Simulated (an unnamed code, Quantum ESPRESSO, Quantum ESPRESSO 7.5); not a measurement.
# Charging honeycomb GaP, 2 layers, AB stacking

How does the Fermi level of honeycomb GaP, 2 layers, AB stacking move as charge is added against a counter-electrode?

Method: plane-wave DFT, LDA, GBRV ultrasoft pseudopotentials (geometry by the unnamed code with PAW datasets; geometry under PBE-D3(BJ)), in Quantum ESPRESSO 7.5.

## Step 1: Starting point

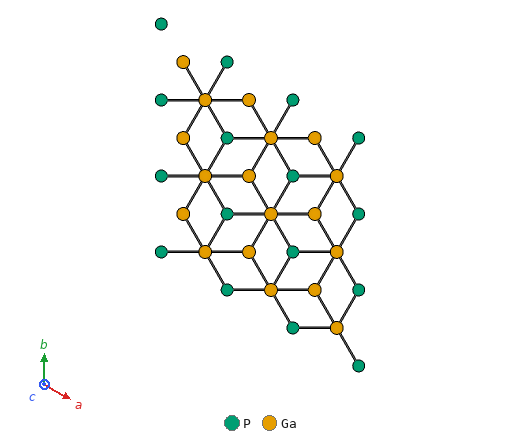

Start, viewed from above; phosphorus teal, gallium orange. 3×3×1 cells are drawn. Bonds to atoms that aren't drawn are left out. Some periodic images of atoms are drawn too.

The cell holds 4 atoms: 2 P and 2 Ga. Cell: a = 3.900 Å, b = 3.900 Å, c = 20.100 Å, α = 90.0°, β = 90.0°, γ = 120.0°. It derives from GaP. Vacuum lies along c.

This sheet is a model structure: its symmetry is held, and its stability is not tested here.

## Step 2: Geometry from the unnamed code

The geometry comes first, from a plane-wave PAW code, so that the later runs on this slab share one structure.

input.yaml

```yaml
crystal:
  lattice:
    - [3.9, 0.0, 0.0]
    - [-1.95, 3.3774990748, 0.0]
    - [0.0, 0.0, 20.1]
  atoms:
    - { symbol: P, position: [0.6666666667, 0.3333333333, 0.3980099502] }
    - { symbol: Ga, position: [0.3333333333, 0.6666666667, 0.4179104478] }
    - { symbol: P, position: [0.0, 0.0, 0.5820895522] }
    - { symbol: Ga, position: [0.6666666667, 0.3333333333, 0.6019900498] }
kpoints:
  mp_grid: { grid: [12, 12, 1] }
hamiltonian:
  xc: pbe
  dispersion: d3bj
scf:
  occupations: { method: fermi_dirac, width: 0.05 }
  convergence: { dr2_threshold: 1.0e-08 }
efield:
  axis: 3
  dipole_correction: true
  ramp_position: 0.97
  ramp_width: 0.04
relax:
  f_tol: 0.01
  cell: { fix: [c, alpha, beta] }
output:
  write_potential: true
  write_density: true
  volumetric_format: npy
```

Run with:

```console
$ dft run input.yaml --threads 4 --pin off --max-ram 8192MiB --backend cpu --events-out ev --progress --plain --runs-dir out
```

Numbers of over 12 decimals in the logs are rounded to 6 here.

The program printed:

```text
Warning: relax.cell: scf.convergence.dr2_threshold = 1e-8 eV is looser than the 4e-10 eV advised for a relaxation that steers and ends on the stress (1e-10 eV for each atom of the cell: 4). What an SCF threshold leaves in a stress goes as its square root, and in the free energy as the threshold itself, and one threshold admits the most on a small cell: [figures from the program's tests cut] Set scf.convergence.dr2_threshold to 4e-10 eV or tighter. The threshold is an SCF's pass mark: one that does not reach it within its budget of iterations ends unconverged, or closes short of it on a stop that the run arms, and scf.convergence.dr2_threshold's page says what that costs each kind of run
Engine: dft, aarch64-unknown-linux-gnu
Pseudopotentials: kind: paw
Pseudopotential: P, paw, valence charge 5, recommended cutoff 420 eV (normal), P.paw
Pseudopotential: Ga, paw, valence charge 13, recommended cutoff 420 eV (normal), Ga.paw
Functional definition: PBE
  parameter kappa = 0.804
  parameter beta = 0.066725
  exchange = pbe_x(kappa = kappa, mu = beta*pi^2/3)
  correlation = pbe_c(beta = beta)
Crystal: 4 atoms, lattice volume = 264.762 Å³
Basis set: ecut = 420 eV, 5227 PW (Γ), exchange–correlation on 54×54×270 points (8 copies of the dense FFT grid, shifted against one another)
Bands: 22, of which v1, the nominal top of the filled ones, is band 18 counted from 1 (17 counted from 0)
Symmetry: 6 space group operations
Space group: P3m1 (ITA 156), of the structure as read, at distance tolerance 6.4e-5 Å
k-points: 19 of 144 (time reversal used)
Non-local potential: P, projectors of the file, l = 0: 2, l = 1: 2, l = 2: 2
Non-local potential: Ga, projectors of the file, l = 0: 2, l = 1: 2, l = 2: 3, l = 3: 1
PAW form: soft (Blöchl's): semilocal exchange-correlation on the pseudo side does not see the compensation charge
PAW one-centre angular grid: P, 110 points (default); XC on 64 Gauss nodes
PAW one-centre angular grid: Ga, 590 points (default); XC on 64 Gauss nodes
Initial density: superposition of atomic densities (neutral atoms: chi_scale 0, normalization atom), corrected by the library's trained network
Initial wavefunctions: pseudopotential atomic-orbital guess
Functional: x = pbe(κ = 0.804, μ = 0.219515), c = pbe(β = 0.066725)
SCF iter   1: F=—  HF=-9078.141206 eV  |F-HF|=—  |Δ(HF+E_count)|=         —  Δρ=1.95e-3  dr2=1.63e-2  ethr=1.77e-3  p=0.083 e·Å  D=5.66e-2 V/Å  ΔV_dip=-1.14 eV  dr2_dipole=8.26e-5  V_vac-E_F(+/−)=3.80/4.94 eV  ⟨swp⟩=8.6  Hψ=2606  notcnv=0
efield: sawtooth ramp at fractional position 0.9700 (set: `efield.ramp_position`, or a place that a band, a saddle search or an elastic batch's reference lends), width 0.0400; the density the first Hamiltonian is built on has a dipole p = 0.083 e·Å; the dipole correction subtracts the counter field D = 5.66e-2 V/Å, which shifts the + side's vacuum level by -1.14 eV against the − side's; the planar-averaged density in the ramp window peaks in size at 4.2e-5 e/Å³
preconditioner: auto → Resta (q_TF=auto, 1.956 Å⁻¹)  ε∞=2.1  [insulator: Δε(μ)=1.337 eV  Ē_g=13.283 eV  σ=0.050 eV  W_gap=1.00  n_scr=30 (ndim 8)  ℏωp=13.7 eV  f_vac=0.605  D(μ)=0.00/eV (n_scr^D=0)  ε∞_Penn≈2.1  vacuum switching on, ρ_ref=1.3e-2 e/Å³]
SCF iter   2: F=—  HF=-9078.135272 eV  |F-HF|=—  |Δ(HF+E_count)|=   5.93e-3  Δρ=8.50e-4  dr2=2.83e-3  ethr=4.53e-5  p=0.092 e·Å  D=6.28e-2 V/Å  ΔV_dip=-1.26 eV  dr2_dipole=7.90e-7  V_vac-E_F(+/−)=3.85/5.11 eV  ⟨swp⟩=2.9  Hψ=1014  notcnv=0
SCF iter   3: F=—  HF=-9078.135904 eV  |F-HF|=—  |Δ(HF+E_count)|=   6.32e-4  Δρ=3.68e-4  dr2=6.06e-4  ethr=7.86e-6  p=0.094 e·Å  D=6.44e-2 V/Å  ΔV_dip=-1.30 eV  dr2_dipole=2.73e-7  V_vac-E_F(+/−)=3.88/5.18 eV  ⟨swp⟩=2.1  Hψ=782  notcnv=0
SCF iter   4: F=—  HF=-9078.135873 eV  |F-HF|=—  |Δ(HF+E_count)|=   3.09e-5  Δρ=1.30e-4  dr2=5.65e-5  ethr=1.68e-6  p=0.095 e·Å  D=6.49e-2 V/Å  ΔV_dip=-1.31 eV  dr2_dipole=1.22e-6  V_vac-E_F(+/−)=3.90/5.20 eV  ⟨swp⟩=2.0  Hψ=760  notcnv=0
SCF iter   5: F=—  HF=-9078.135941 eV  |F-HF|=—  |Δ(HF+E_count)|=   6.71e-5  Δρ=3.94e-5  dr2=6.52e-6  ethr=1.57e-7  p=0.094 e·Å  D=6.45e-2 V/Å  ΔV_dip=-1.30 eV  dr2_dipole=2.87e-7  V_vac-E_F(+/−)=3.91/5.20 eV  ⟨swp⟩=2.8  Hψ=810  notcnv=0
SCF iter   6: F=—  HF=-9078.135960 eV  |F-HF|=—  |Δ(HF+E_count)|=   1.98e-5  Δρ=1.53e-5  dr2=2.05e-6  ethr=1.81e-8  p=0.095 e·Å  D=6.46e-2 V/Å  ΔV_dip=-1.30 eV  dr2_dipole=5.53e-7  V_vac-E_F(+/−)=3.91/5.21 eV  ⟨swp⟩=2.2  Hψ=683  notcnv=0
SCF iter   7: F=—  HF=-9078.135961 eV  |F-HF|=—  |Δ(HF+E_count)|=   5.90e-7  Δρ=5.32e-6  dr2=1.61e-7  ethr=5.70e-9  p=0.094 e·Å  D=6.44e-2 V/Å  ΔV_dip=-1.30 eV  dr2_dipole=1.84e-8  V_vac-E_F(+/−)=3.91/5.20 eV  ⟨swp⟩=3.1  Hψ=690  notcnv=0
SCF iter   8: F=—  HF=-9078.135961 eV  |F-HF|=—  |Δ(HF+E_count)|=   2.98e-7  Δρ=2.45e-6  dr2=1.66e-8  ethr=4.48e-10  p=0.094 e·Å  D=6.45e-2 V/Å  ΔV_dip=-1.30 eV  dr2_dipole=2.53e-9  V_vac-E_F(+/−)=3.91/5.20 eV  ⟨swp⟩=2.2  Hψ=670  notcnv=0
SCF iter   9: F=-9078.135961 eV  HF=-9078.135961 eV  |F-HF|=1.60e-8  |Δ(HF+E_count)|=   1.03e-7  Δρ=8.98e-7  dr2=1.93e-9  ethr=2.78e-11  p=0.094 e·Å  D=6.44e-2 V/Å  ΔV_dip=-1.30 eV  dr2_dipole=7.88e-12  V_vac-E_F(+/−)=3.91/5.20 eV  ⟨swp⟩=9.9  Hψ=2800  notcnv=0
SCF 1 converged in 9 iterations: F = -9078.135961 eV  dr2 = 1.93e-9
  greatest PAW one-centre occupation: 0.995 electrons in one spin orbital (limit 2), on the Ga atom at site 3 (counted from 0), in its partial waves of l = 2
relax step   1: F+E_penalty+E_count = -9078.13596137 eV  Δ(F+E_penalty+E_count) = +0.000e0 eV  max|allowed force component| = 6.823e-2 eV/Å  Δτ_max = 0.0000 Å  P = -0.399 GPa  Ω = 264.762 Å³  fix = [c, alpha, beta]  reactions: c -0.143 GPa  (9 SCF iters, accepted)
Crystal: 4 atoms, lattice volume = 262.621 Å³
Basis set: ecut = 420 eV, 5191 PW (Γ), exchange–correlation on 54×54×270 points (8 copies of the dense FFT grid, shifted against one another)
Initial density: handed on by an earlier stage of this run
Initial wavefunctions: those handed on with the density
iter 1 solved again at ethr=4.56e-4 eV; its pass at ethr=3.10e-3 eV (dr2=1.64e-1 eV) is discarded
SCF iter   1: F=—  HF=-9078.144120 eV  |F-HF|=—  |Δ(HF+E_count)|=         —  Δρ=8.14e-3  dr2=1.67e-1  ethr=4.56e-4  p=0.094 e·Å  D=6.44e-2 V/Å  ΔV_dip=-1.30 eV  dr2_dipole=1.81e-4  V_vac-E_F(+/−)=4.02/5.31 eV  ⟨swp⟩=1.3  Hψ=3109  notcnv=0
[...]
SCF iter   9: F=-9078.145731 eV  HF=-9078.145731 eV  |F-HF|=2.65e-9  |Δ(HF+E_count)|=   5.79e-8  Δρ=8.38e-7  dr2=2.29e-9  ethr=2.78e-11  p=0.096 e·Å  D=6.61e-2 V/Å  ΔV_dip=-1.33 eV  dr2_dipole=3.80e-12  V_vac-E_F(+/−)=3.91/5.24 eV  ⟨swp⟩=9.9  Hψ=2903  notcnv=0
SCF 3 converged in 9 iterations: F = -9078.145731 eV  dr2 = 2.29e-9
relax step   3: F+E_penalty+E_count = -9078.14573087 eV  Δ(F+E_penalty+E_count) = -9.769e-3 eV  max|allowed force component| = 2.440e-2 eV/Å  Δτ_max = 0.0628 Å  P = -0.018 GPa  Ω = 261.621 Å³  energy of the carried Pulay correction = +2.328e-4 eV  fix = [c, alpha, beta]  reactions: c -0.049 GPa  (9 SCF iters, accepted)
[...]
relax step   4: F+E_penalty+E_count = -9078.14629084 eV  Δ(F+E_penalty+E_count) = -5.600e-4 eV  max|allowed force component| = 1.064e-2 eV/Å  Δτ_max = 0.0237 Å  P = +0.024 GPa  Ω = 261.425 Å³  energy of the carried Pulay correction = +2.474e-4 eV  fix = [c, alpha, beta]  reactions: c -0.007 GPa  (8 SCF iters, accepted)
[...]
relax step   5: F+E_penalty+E_count = -9078.14618460 eV  Δ(F+E_penalty+E_count) = +1.062e-4 eV  max|allowed force component| = 1.185e-2 eV/Å  Δτ_max = 0.0193 Å  P = -0.033 GPa  Ω = 262.160 Å³  energy of the carried Pulay correction = +1.926e-4 eV  fix = [c, alpha, beta]  (7 SCF iters, rejected (line search))
[...]
relax step   6: F+E_penalty+E_count = -9078.14638195 eV  Δ(F+E_penalty+E_count) = -9.111e-5 eV  max|allowed force component| = 1.544e-3 eV/Å  Δτ_max = 0.0096 Å  P = -0.004 GPa  Ω = 261.765 Å³  energy of the carried Pulay correction = +2.220e-4 eV  fix = [c, alpha, beta]  reactions: c -0.005 GPa  (6 SCF iters, accepted)
Initial wavefunctions: pseudopotential atomic-orbital guess (no wavefunctions were taken with the density)
iter 1 solved again at ethr=6.42e-7 eV; its pass at ethr=3.10e-3 eV (dr2=2.31e-4 eV) is discarded
SCF iter   1: F=—  HF=-9078.146144 eV  |F-HF|=—  |Δ(HF+E_count)|=         —  Δρ=7.18e-6  dr2=3.18e-8  ethr=6.42e-7  p=0.093 e·Å  D=6.45e-2 V/Å  ΔV_dip=-1.30 eV  dr2_dipole=3.54e-11  V_vac-E_F(+/−)=3.95/5.25 eV  ⟨swp⟩=3.9  Hψ=3699  notcnv=0
efield: sawtooth ramp at fractional position 0.9700 (set: `efield.ramp_position`, or a place that a band, a saddle search or an elastic batch's reference lends), width 0.0400; the density the first Hamiltonian is built on has a dipole p = 0.093 e·Å; the dipole correction subtracts the counter field D = 6.45e-2 V/Å, which shifts the + side's vacuum level by -1.30 eV against the − side's; the planar-averaged density in the ramp window peaks in size at 3.2e-6 e/Å³
eigensolver tolerance schedule: the retry pair's looser diagonalisation over-reported the residual by 7274.09 of it (diagonalisation noise at an unbounded share of the residual, at the tolerance the schedule requests for it); recorded, not acted on — ethr = c·dr2/N_el stays at c = 1.0e-1
preconditioner: auto → Resta (q_TF=auto, 1.960 Å⁻¹)  ε∞=2.1  [insulator: Δε(μ)=1.348 eV  Ē_g=13.323 eV  σ=0.050 eV  W_gap=1.00  n_scr=30 (ndim 8)  ℏωp=13.8 eV  f_vac=0.611  D(μ)=0.00/eV (n_scr^D=0)  ε∞_Penn≈2.1  vacuum switching on, ρ_ref=1.3e-2 e/Å³]
SCF iter   2: F=—  HF=-9078.146171 eV  |F-HF|=—  |Δ(HF+E_count)|=   2.68e-5  Δρ=6.34e-6  dr2=4.25e-8  ethr=8.82e-11  p=0.093 e·Å  D=6.45e-2 V/Å  ΔV_dip=-1.30 eV  dr2_dipole=2.75e-10  V_vac-E_F(+/−)=3.95/5.25 eV  ⟨swp⟩=4.0  Hψ=1169  notcnv=0
SCF iter   3: F=—  HF=-9078.146171 eV  |F-HF|=—  |Δ(HF+E_count)|=   1.45e-8  Δρ=1.68e-6  dr2=3.56e-9  ethr=2.78e-11  p=0.093 e·Å  D=6.45e-2 V/Å  ΔV_dip=-1.30 eV  dr2_dipole=4.22e-10  V_vac-E_F(+/−)=3.95/5.25 eV  ⟨swp⟩=11.1  Hψ=3440  notcnv=0
SCF iter   4: F=-9078.146171 eV  HF=-9078.146171 eV  |F-HF|=3.21e-9  |Δ(HF+E_count)|=   1.52e-9  Δρ=4.25e-7  dr2=2.58e-9  ethr=9.90e-12  p=0.093 e·Å  D=6.45e-2 V/Å  ΔV_dip=-1.30 eV  dr2_dipole=9.70e-10  V_vac-E_F(+/−)=3.95/5.25 eV  ⟨swp⟩=8.6  Hψ=2698  notcnv=0
SCF 7 converged in 4 iterations: F = -9078.146171 eV  dr2 = 2.58e-9
relax step   7: F+E_penalty+E_count = -9078.14617064 eV  Δ(F+E_penalty+E_count) = +2.113e-4 eV  max|allowed force component| = 1.561e-3 eV/Å  Δτ_max = 0.0000 Å  P = -0.005 GPa  Ω = 261.765 Å³  fix = [c, alpha, beta]  reactions: c -0.005 GPa  stress off target by 4.81e-3 GPa on what of the cell is left free  SCF on the basis re-selected at this cell (its energy is not comparable with the rows above)  (4 SCF iters)
basis re-selected at this cell: Δ(F+E_penalty+E_count) = +2.113e-4 eV, ΔP = -0.000 GPa vs the last step (what re-selecting the basis moved, of the pressure what is left beyond the Pulay correction that the steps carried, after the strain that the cell walked since its last selection, with what the two solves' SCF thresholds leave and, on support functions, any second-order correction that the steps lacked; it is no m [...]
SCF converged after 4 iterations
Free energy (F): -9078.146171 eV
Harris-Foulkes:  -9078.146171 eV  (|F-HF|=3.21e-9)
Internal energy: -9078.146170 eV  (E = F + TS)
E sigma→0 (E₀):  -9078.146171 eV
Entropy (-TS):   -0.000000 eV (-0.000 meV/atom)
Fermi energy:    -0.876739 eV
Dipole field:    D = 0.064556 V/Å  (p = 0.093387 e·Å, saw-weighted, corrected)
Work function:   Φ+ = 3.9524 eV   Φ− = 5.2500 eV
Levels:          The Fermi level and band energies are counted from a zero that moves with the ramp; work functions are not
--- Per-component energies (eV) ---
  E_band       = -418.281586
  E_kinetic    = 368.894626
  E_local      = -18718.841969  (includes V_loc(G=0)·N_el)
  E_nonlocal   = 916.124198
  E_hartree    = 9042.627883
  E_xc         = -259.489230
  E_vxc        = -234.969965  (∫ρ·V_xc dr)
  E_paw        = -5114.435287  (= ΣΔE_a)
  E_vpaw       = -834.073009  (= ΣTr[D̂ρ^β])
  E_aug_tail   = -0.000220  (compensation charges beyond the density's cutoff)
  E_efield     = 0.003014  (sawtooth field / dipole correction)
  E_vefield    = -0.671859  (∫n·V_field dr)
  E_ewald      = 4687.750753
  E_disp       = -0.779940  (pairwise vdW)
  E_smearing   = -0.000000  (= −TS)
  E_closure    = 0.000000  (closes the sum)
  Σ components = -9078.146171   (vs F -9078.146171, Δ=0.00e0)
--- Forces (eV/Å), atoms counted from 1 ---
  atom   1  P      0.00000000    -0.00000000     0.00134977
  atom   2  Ga     0.00000000     0.00000000    -0.00083235
  atom   3  P      0.00000000    -0.00000000    -0.00157169
  atom   4  Ga     0.00000000     0.00000000     0.00101231
  max |Σ_I F_I| component: 4.20e-5 eV/Å
--- Stress (GPa, compression-positive) ---
       -0.004813       0.000000      -0.000000
        0.000000      -0.004813       0.000000
       -0.000000       0.000000      -0.005088
  P = ⅓ Tr σ = -0.0049 GPa (-0.049 kbar)
--- Band table (eV; the first three rows and the last of 19) ---
  k-point 0: bands = [... 14 lower, -2.3989, -2.3989, -1.8056, -1.8056, -0.1043, 0.3928, 1.9903, 2.8299]
  k-point 1: bands = [... 14 lower, -2.8318, -2.5454, -2.4403, -1.9405, 0.4494, 0.9663, 2.0663, 2.7336]
  k-point 2: bands = [... 14 lower, -3.7470, -2.8921, -2.5980, -2.2663, 0.9413, 1.4648, 2.1478, 3.0041]
  k-point 18: bands = [... 14 lower, -5.5970, -5.0151, -1.9900, -1.6083, 0.4191, 0.4973, 4.2465, 4.2905]
--- Relaxed structure (6 steps of the walk, 4 accepted, 1 SCFs on fresh bases) ---
  F+E_penalty+E_count = -9078.14617064 eV   max|allowed force component| = 1.561e-3 eV/Å   (the final SCF, on the basis selected at the relaxed cell)
  cell:  # Å, volume = 261.7650 Å³
    - [3.877863, 0.0, 0]
    - [-1.938932, 3.358328, 0]
    - [0, 0, 20.1]
  atoms:
    - { symbol: P, position: [0.666667, 0.333333, 0.400976] }
    - { symbol: Ga, position: [0.333333, 0.666667, 0.422432] }
    - { symbol: P, position: [-2.4414568635266235e-17, -1.850371707600888e-17, 0.578721] }
    - { symbol: Ga, position: [0.666667, 0.333333, 0.597871] }
```

It took 15 s on 4 threads of Arm Neoverse V2, shared host; peak memory 0.54 GiB.

Relaxation path:

| step | energy less that of the first step (eV) | largest force component (eV/Å) | pressure (GPa) | volume (Å³) |
| --- | --- | --- | --- | --- |
| 1 | 0.0000 | 0.0682 | -0.40 | 264.76 |
| 2 | 0.0056 | 0.1174 | 0.04 | 262.62 |
| 3 | -0.0098 | 0.0244 | -0.02 | 261.62 |
| 4 | -0.0103 | 0.0106 | 0.02 | 261.43 |
| 5 | -0.0102 | 0.0118 | -0.03 | 262.16 |
| 6 | -0.0104 | 0.0015 | 0.00 | 261.77 |
| 7* | -0.0102 | 0.0016 | 0.00 | 261.77 |

Relaxation steps marked * repeat the geometry before them on a plane-wave basis chosen anew for their cell, so energy and pressure can jump there. Relaxation steps 2, 5 were tried and not accepted.

Forces are held to the 6 operations that the run works with; a distortion that breaks them can't arise in this run.

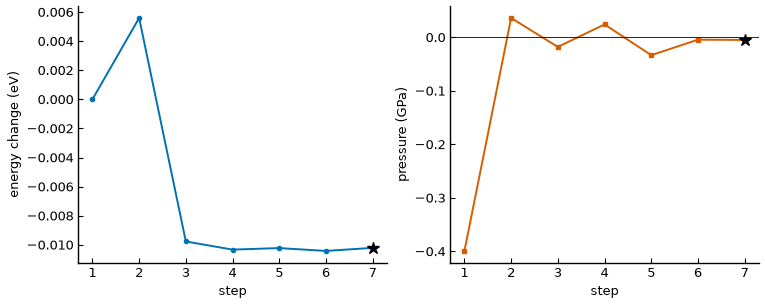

Energy and pressure along the relaxation. Stars mark steps on a basis chosen anew.

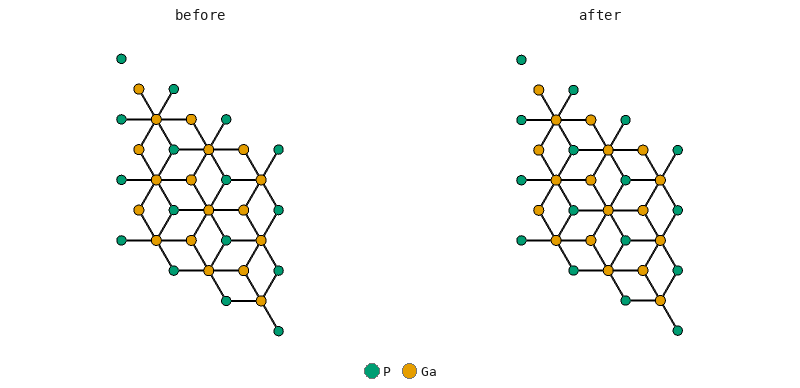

The structure before and after the relaxation, drawn at the same scale. Bonds to atoms that aren't drawn are left out.

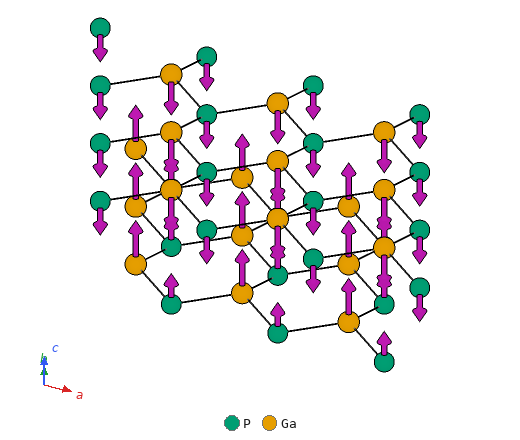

Displacements in the relaxation, exaggerated, measured against the changing cell; the longest in the cell stands for 0.09 Å. Bonds to atoms that aren't drawn are left out. 3×3×1 cells are drawn. Some periodic images of atoms are drawn too.

| cell as run | before | after | change |
| --- | --- | --- | --- |
| a (Å) | 3.900 | 3.878 | -0.6 % |
| b (Å) | 3.900 | 3.878 | -0.6 % |

The atoms that moved most (Å, along periodic axes as changes of fractional coordinates times the final cell, across vacuum about the mean position):

| atom | dx | dy | dz | length |
| --- | --- | --- | --- | --- |
| Ga2 | 0.000 | 0.000 | 0.091 | 0.091 |
| Ga4 | 0.000 | 0.000 | -0.083 | 0.083 |
| P3 | 0.000 | 0.000 | -0.068 | 0.068 |
| P1 | 0.000 | 0.000 | 0.060 | 0.060 |

Final coordinates:

```xyz
4
Lattice="3.8779 0.0000 0.0000 -1.9389 3.3583 0.0000 0.0000 0.0000 20.1000" Properties=species:S:1:pos:R:3
P     1.9389    1.1194    8.0596
Ga    0.0000    2.2389    8.4909
P     0.0000    0.0000   11.6323
Ga    1.9389    1.1194   12.0172
```

This step gave:

* free energy: -9078.1462 eV
* Fermi energy: -0.8767 eV
* gap by band count: 1.348 eV
* symmetry operations: 6
* dipole along the normal: 0.09339 e·Å
* vacuum level at the upper face over a Fermi level inside the gap: 3.952 eV
* vacuum level at the lower face over a Fermi level inside the gap: 5.250 eV

(Continued in part 2 of 4.)

[Logs are printed without paths, hosts, clocks, repeated set-up lines and the standing remarks that a program may print on its own settings, such as how far it seeks lower states.]

[Hosts, paths, dates, database ids (printed as entryN), source tags and the programs' standing remarks are cut or masked in the printed files.]

[Maps of the electrostatic potential energy from the unnamed code leave out the sawtooth potential of an applied field or a dipole correction, so their vacuum need not be flat; planar profiles and work functions include it.]
